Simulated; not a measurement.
**Single-point calculation, with input and output: Zn3Ag**

- system: Zn3Ag (4 atoms in the cell)
- method: DFT PBE, scalar-relativistic, plane waves, PAW, no spin polarisation

The structure was made by swapping elements on the sites of another compound; it need not be a known phase. It belongs to a series of runs on one base structure; here: Li3N type (P6/mmm, No. 191). Figures and captions count atoms from 1; the log counts them from 0 in places.

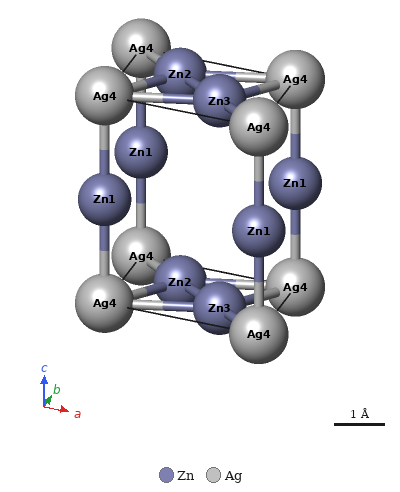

Figure 1. The structure as given in the input (ball-and-stick view of the cell of the calculation, seen slightly off an axis; atoms are numbered from 1 in the order of the input).

The input
```yaml
crystal:
  lattice:
    - [4.067853443, 0.0, 0.0]
    - [-2.0339267215, 3.5228644205, 0.0]
    - [0.0, 0.0, 4.2931971835]
  atoms:
    - { symbol: Zn, position: [0.0, 0.0, 0.5] }
    - { symbol: Zn, position: [0.3333333333, 0.6666666667, 0.0] }
    - { symbol: Zn, position: [0.6666666667, 0.3333333333, 0.0] }
    - { symbol: Ag, position: [0.0, 0.0, 0.0] }
basis:
  ecutwfc: 420
kpoints:
  mp_grid: { grid: [6, 6, 4] }
hamiltonian:
  xc: pbe
scf:
  occupations: { method: gaussian, width: 0.1 }
  lower_state_search: "off"
output:
  forces: true
  stress: true
  eigenvalues: true
```

Machine: 1 thread of Arm Neoverse V2, 112 GiB of memory available, shared host.

Launched with:
```bash
dft run input.yaml --threads 1 --pin off --max-ram 2560MiB --backend cpu --events-out ev --progress --plain --runs-dir out
```

Log
```
Engine: dft, aarch64-unknown-linux-gnu
Pseudopotentials: kind: paw
Pseudopotential: Zn, paw, valence charge 12, recommended cutoff 420 eV (normal), Zn.paw
Pseudopotential: Ag, paw, valence charge 19, recommended cutoff 420 eV (normal), Ag.paw
Functional definition: PBE
  parameter kappa = 0.804
  parameter beta = 0.06672455060314922
  exchange = pbe_x(kappa = kappa, mu = beta*pi^2/3)
  correlation = pbe_c(beta = beta)
Crystal: 4 atoms, lattice volume = 61.524 Å³
Basis set: ecut = 420 eV, 1203 PW (Γ), exchange–correlation on 60×60×60 points (8 copies of the dense FFT grid, shifted against one another)
Bands: 33, of which v1, the nominal top of the filled ones, is band 28 counted from 1 (27 counted from 0)
Symmetry: 24 space group operations
Space group: P6/mmm (ITA 191), of the structure as read, at distance tolerance 3.9e-5 Å
k-points: 21 of 144
Non-local potential: Zn, projectors of the file, l = 0: 2, l = 1: 2, l = 2: 3, l = 3: 1
Non-local potential: Ag, projectors of the file, l = 0: 3, l = 1: 2, l = 2: 2, l = 3: 1
PAW form: soft (Blöchl's): semilocal exchange-correlation on the pseudo side does not see the compensation charge
PAW one-centre angular grid: Zn, 590 points (default); XC on 64 Gauss nodes
PAW one-centre angular grid: Ag, 590 points (default); XC on 64 Gauss nodes
Initial density: superposition of atomic densities (neutral atoms: chi_scale 0, normalization atom), corrected by the library's trained network
Initial wavefunctions: pseudopotential atomic-orbital guess
Functional: x = pbe(κ = 0.804, μ = 0.2195149727645171), c = pbe(β = 0.06672455060314922)
SCF iter   1: F=—  HF=-17543.666758 eV  |F-HF|=—  |Δ(HF+E_count)|=         —  Δρ=5.68e-3  dr2=3.19e-2  ethr=1.77e-3  ⟨swp⟩=6.2  Hψ=2946  notcnv=0
preconditioner: auto → LDOS  [insulator: Δε(μ)=0.225 eV  Ē_g=11.841 eV  σ=0.100 eV  W_gap=0.57  n_scr=20 (ndim 8)  ℏωp=32.5 eV  f_vac=0.038  D(μ)=2.02/eV (n_scr^D=20)  ε∞_Penn≈8.5  β→1.0]
SCF iter   2: F=—  HF=-17543.663330 eV  |F-HF|=—  |Δ(HF+E_count)|=   3.43e-3  Δρ=6.04e-3  dr2=1.22e-2  ethr=5.79e-5  ⟨swp⟩=2.0  Hψ=1439  notcnv=0  defer=18
SCF iter   3: F=—  HF=-17543.658587 eV  |F-HF|=—  |Δ(HF+E_count)|=   4.74e-3  Δρ=1.91e-3  dr2=2.12e-3  ethr=2.21e-5  ⟨swp⟩=2.0  Hψ=1239  notcnv=0  defer=18
SCF iter   4: F=—  HF=-17543.657881 eV  |F-HF|=—  |Δ(HF+E_count)|=   7.05e-4  Δρ=5.17e-4  dr2=2.53e-4  ethr=3.85e-6  ⟨swp⟩=2.1  Hψ=1239  notcnv=0  defer=9
SCF iter   5: F=—  HF=-17543.657874 eV  |F-HF|=—  |Δ(HF+E_count)|=   7.35e-6  Δρ=3.64e-4  dr2=4.75e-5  ethr=4.59e-7  ⟨swp⟩=2.0  Hψ=1156  notcnv=0  defer=6
SCF iter   6: F=—  HF=-17543.657799 eV  |F-HF|=—  |Δ(HF+E_count)|=   7.54e-5  Δρ=4.49e-5  dr2=1.08e-6  ethr=8.63e-8  ⟨swp⟩=2.0  Hψ=1160  notcnv=0  defer=6
SCF iter   7: F=—  HF=-17543.657800 eV  |F-HF|=—  |Δ(HF+E_count)|=   9.58e-7  Δρ=2.25e-5  dr2=1.65e-7  ethr=1.96e-9  ⟨swp⟩=2.1  Hψ=1146  notcnv=0  defer=5
SCF iter   8: F=-17543.657800 eV  HF=-17543.657800 eV  |F-HF|=4.95e-9  |Δ(HF+E_count)|=   2.71e-7  Δρ=3.14e-6  dr2=4.73e-9  ethr=1.82e-10  ⟨swp⟩=8.7  Hψ=3380  notcnv=0
SCF 1 converged in 8 iterations: F = -17543.657800 eV  dr2 = 4.73e-9
  greatest PAW one-centre occupation: 1.001 electrons in one spin orbital (limit 2), on the Ag atom at site 3 (counted from 0), in its partial waves of l = 0
```

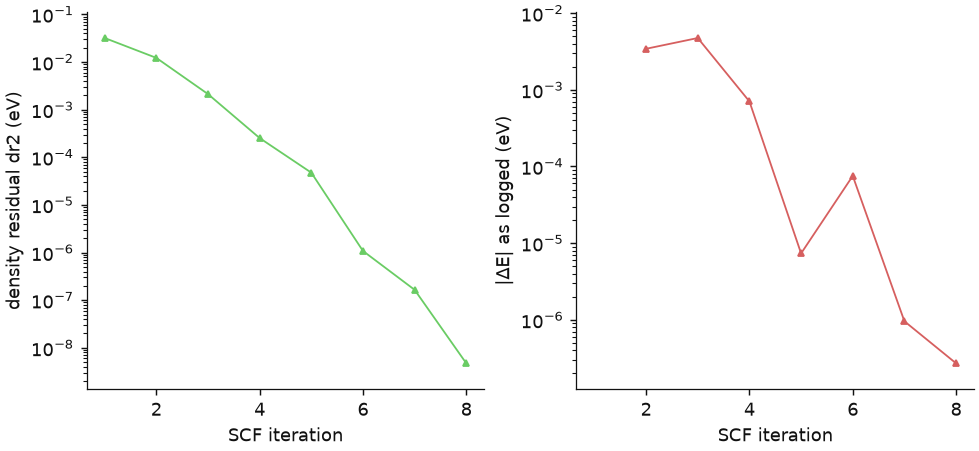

Figure 2. Convergence of the self-consistent field: density residual dr2 and size of the energy change against the SCF iteration. The residual falls at every step.

```
SCF converged after 8 iterations
Free energy (F): -17543.657800 eV
Harris-Foulkes:  -17543.657800 eV  (|F-HF|=4.95e-9)
Internal energy: -17543.648329 eV  (E = F + TS)
E sigma→0 (E₀):  -17543.653064 eV
Entropy (-TS):   -0.009471 eV (-2.368 meV/atom)
Fermi energy:    13.147087 eV
--- Per-component energies (eV) ---
  E_band       = -141.768086
  E_kinetic    = 937.240980
  E_local      = -8305.341165  (includes V_loc(G=0)·N_el)
  E_nonlocal   = 1908.623722
  E_hartree    = 3649.303798
  E_xc         = -607.046778
  E_vxc        = -404.809208  (∫ρ·V_xc dr)
  E_paw        = -9370.613186  (= ΣΔE_a)
  E_vpaw       = -1576.089474  (= ΣTr[D̂ρ^β])
  E_aug_tail   = -0.000771  (compensation charges beyond the density's cutoff)
  E_ewald      = -5755.814928
  E_smearing   = -0.009471  (= −TS)
  E_closure    = 0.000000  (closes the sum)
  Σ components = -17543.657800   (vs F -17543.657800, Δ=0.00e0)
--- Forces (eV/Å), atoms counted from 1 ---
  atom   1  Zn    -0.00000000     0.00000000     0.00000000
  atom   2  Zn     0.00000000     0.00000000     0.00000000
  atom   3  Zn     0.00000000    -0.00000000    -0.00000000
  atom   4  Ag     0.00000000     0.00000000     0.00000000
  max |Σ_I F_I| component: 2.63e-30 eV/Å
--- Stress (GPa, compression-positive) ---
       49.239381       0.000000       0.000000
       -0.000000      49.239381       0.000000
        0.000000       0.000000      53.665465
  P = ⅓ Tr σ = 50.7147 GPa (507.147 kbar)
--- Band table (eV; the first three rows and the last of 21) ---
  k-point 0: bands = ["-81.0999", "-44.7114", "-44.5394", "-44.5394", "2.3922", "3.2386", "4.4806", "4.4806", "5.0731", "5.0731", "5.1476", "5.1476", "5.1907", "5.1907", "5.2096", "5.4622", "5.4622", "5.8516", "5.9549", "5.9549", "6.1610", "6.1610", "7.5774", "7.7616", "7.7616", "11.4697", "15.1694", "15.8397", "15.8397", "17.5917", "17.8121", "17.8121", "19.5734"]
  k-point 1: bands = ["-81.0999", "-44.7147", "-44.5395", "-44.5395", "2.5556", "3.9019", "4.7200", "4.7200", "5.0778", "5.0778", "5.1455", "5.1455", "5.1574", "5.1574", "5.3912", "5.5803", "5.5803", "5.8676", "5.9086", "5.9086", "6.0774", "6.0774", "7.1127", "7.3539", "7.3539", "9.1357", "16.6524", "16.6524", "17.5901", "17.9627", "18.0724", "18.0724", "20.3234"]
  k-point 2: bands = ["-81.1000", "-44.7179", "-44.5395", "-44.5395", "2.7003", "5.0237", "5.0237", "5.0932", "5.0932", "5.1028", "5.1028", "5.2428", "5.2428", "5.4477", "5.6524", "5.7467", "5.7467", "5.7661", "5.7661", "5.8836", "5.9326", "5.9326", "6.3382", "6.9116", "6.9216", "6.9216", "18.1279", "18.1279", "18.4198", "18.4198", "18.6226", "18.7914", "19.5265"]
  k-point 20: bands = ["-81.0999", "-44.7179", "-44.5406", "-44.5406", "3.7187", "3.7187", "4.0064", "4.8124", "4.8124", "4.8179", "5.4519", "5.4519", "5.4987", "5.6840", "5.6840", "5.8651", "5.8651", "5.9326", "5.9654", "6.1752", "6.7358", "6.7358", "7.3959", "7.3959", "8.4971", "9.2547", "9.2547", "10.2105", "13.3111", "13.3111", "22.0876", "22.9031", "22.9031"]
```

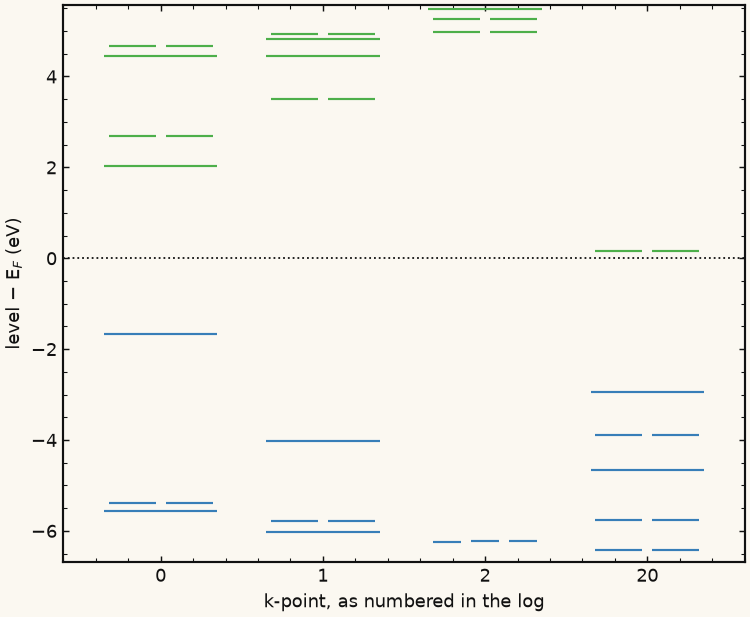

Figure 3. Kohn–Sham levels near the Fermi level (dotted) at the few k-points that the log prints; levels within 0.02 eV of each other stand side by side. The system is metallic on the full mesh.

Results in brief

| quantity | value |
| --- | --- |
| outcome | converged |
| space group (tolerance 0.01 Å) | P6/mmm (191) |
| electrons treated | 55 |
| free energy | −17543.6578 eV |
| Fermi energy | 13.147 eV |
| gap on the k-point mesh | none (metallic) |
| pressure | 50.71 GPa |
| largest force (length of the vector) | under 0.001 eV/Å |
| wall time | 2.8 s |
| peak memory | 0.34 GiB |

Notes

The cell is under a pressure of 51 GPa at this level, so it is not at its equilibrium volume.
